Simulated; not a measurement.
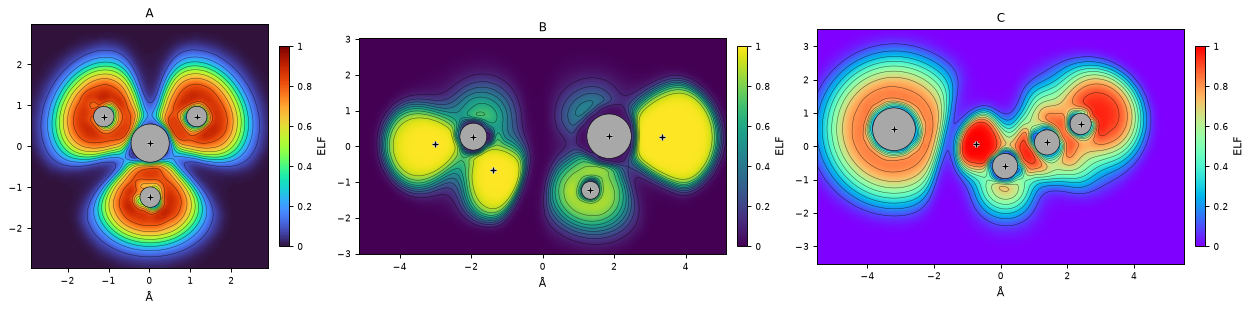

The ELF of 3 systems, each on a plane through atoms (crosses mark nuclei in the plane; grey discs cover the cores).

The calculation used RKS PBE0-D4/def2-TZVPPD.

System 1: Br···C₂H₃N (charge −1), the plane of atoms C3, C2 and H5. Geometry: PBE0-D4/def2-TZVPD.

```xyz
7

Br   -0.1983    0.0845   -3.2946
C    -0.1094    0.2899    0.2101
C     0.3248   -0.6394    1.2281
N     0.6684   -1.3723    2.0478
H     0.0028   -0.1048   -0.8159
H    -1.1637    0.5327    0.3529
H     0.4753    1.2093    0.2717
```

System 2: CH₄···FH₃Si (SMILES C.[SiH3]F), the plane of atoms F7, Si6 and H10. Geometry: PBE0-D4/def2-TZVP.

```yaml
atoms:
  - { symbol: C, position_ang: [0.0218, -0.0216, -1.8930] }
  - { symbol: H, position_ang: [-0.7307, 0.7258, -1.6415] }
  - { symbol: H, position_ang: [-0.0348, -0.2459, -2.9578] }
  - { symbol: H, position_ang: [-0.1603, -0.9310, -1.3209] }
  - { symbol: H, position_ang: [1.0132, 0.3658, -1.6580] }
  - { symbol: Si, position_ang: [-0.0146, 0.0601, 1.9049] }
  - { symbol: F, position_ang: [-0.2916, -1.4360, 1.4075] }
  - { symbol: H, position_ang: [-1.0883, 0.9351, 1.3795] }
  - { symbol: H, position_ang: [1.3078, 0.4876, 1.3919] }
  - { symbol: H, position_ang: [-0.0224, 0.0601, 3.3871] }
```

System 3: HF···BF₃, the plane of atoms F3, B4 and F6. Geometry: PBE0-D4/def2-TZVP.

```xyz
6

F    -0.3288   -0.4564   -1.5201
H     0.3666   -0.0594   -1.9791
F     1.0588    0.7872    0.4837
B    -0.0193    0.1178    0.8456
F    -1.1689    0.7419    0.9400
F     0.0915   -1.1312    1.2298
```

Match each panel to its system.

Panel A is system 3, HF···BF₃: the plane holds F and B. B–F (1.31 Å): the ELF peaks at about 0.85 between the atoms; a shared but strongly polarised pair. Panel B is system 2, CH₄···FH₃Si: the plane holds C, H, Si and F. C1···Si6 (3.80 Å): the ELF dips to about 0 between them: a weak contact between the two molecules. Panel C is system 1, Br···C₂H₃N: the plane holds Br, C, N and H. Br1···H5 (2.49 Å): the ELF dips to about 0.10 between them.

Timing: 3 timed runs behind this (PBE0-D4/def2-TZVPPD; inputs of 6 to 10 atoms) took 0.7 to 1.6 s of wall time each, on 4 threads of AMD EPYC 9R14 or AMD EPYC 9R45. Launch command: `dft run in.yaml --threads 4 --pin off --events-out ev --progress --plain --max-ram 9574MiB`. The hosts were shared with other jobs. The program was a development build.
